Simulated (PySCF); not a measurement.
# C2H8OSi2 (SMILES O=C([SiH3])C[SiH3]): what the fields show

```xyz
13

O    -0.0714    1.7634   -1.1307
C    -0.3534    0.6577   -0.7119
Si   -2.0905    0.3213    0.0411
C     0.6258   -0.4632   -0.7350
Si    1.7855   -0.2952    0.7796
H    -1.8985   -0.1836    1.4025
H    -2.7171   -0.7232   -0.7726
H    -2.8545    1.5610    0.0172
H     1.2476   -0.3972   -1.6287
H     0.1189   -1.4264   -0.7162
H     2.7475   -1.3968    0.7056
H     0.9872   -0.4107    2.0017
H     2.4685    0.9933    0.7298
```

Geometry: GFN2-xTB.

Computed with PBE0/pcSseg-1, SCF density, gas phase, non-relativistic (PySCF).

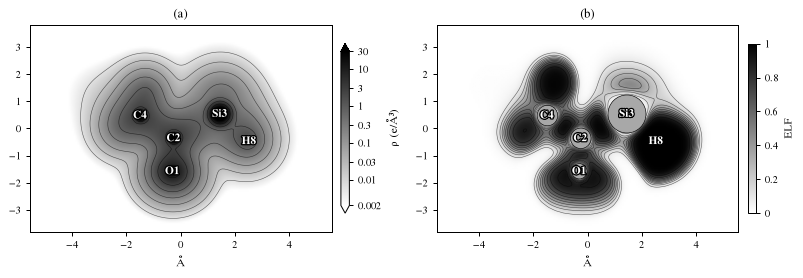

Figure 1. (a) total electron density; (b) electron localisation function on the plane of atoms Si3, C2 and C4. Grey discs cover the atomic cores in the ELF map.

### Read the bonding off the picture.

The section cuts through O, C, Si and H sites. C–O (1.22 Å): the density is about 3.2 e/Å³ at the midpoint; the ELF peaks at about 0.85 between the atoms: a short, multiple covalent bond. C–C (1.49 Å): ρ at the midpoint is about 1.8 e/Å³; the ELF peaks at about 0.95 between the atoms (localised, covalent bonding). C–Si (1.92 Å): ρ is about 0.92 e/Å³ halfway; the ELF peaks at about 1 between the atoms, as expected for a shared electron pair. Si–H (1.46 Å): ρ is about 0.82 e/Å³ halfway; the ELF climbs to about 1 towards the hydrogen, as it does in any bond to H. The ELF also peaks beside O1, away from the bonds: lone-pair regions.

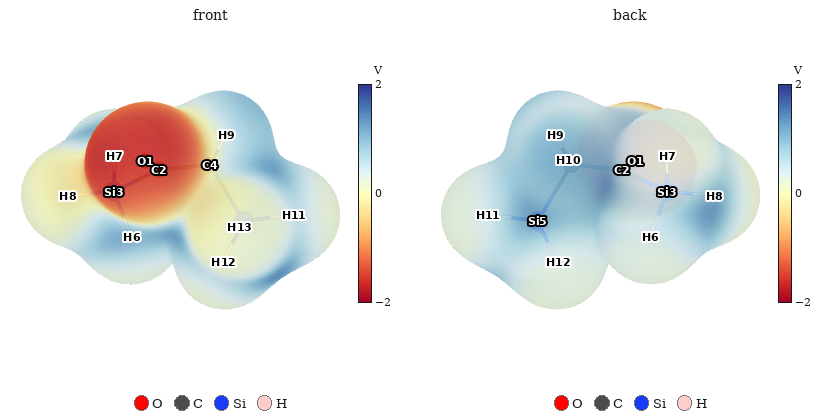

Figure 2. The molecular electrostatic potential painted on the density surface at 0.002 e/bohr³, seen from the front and from behind; red is negative and blue positive.

### Where is the surface potential most negative and most positive?

The most negative region (about −1.7 V) lies over O1, the most positive (about +1.4 V) over Si3 and Si5. O1 is a likely acceptor of a hydrogen bond.

### How polar is the molecule by this calculation?

Its dipole moment is 2.48 D.

Timing: the PBE0/pcSseg-1 NMR shielding run behind this (13 atoms in its input) needed 32 s on one thread of Arm Neoverse N1, with a peak memory of 0.69 GiB. The host was shared, so the time is rough.
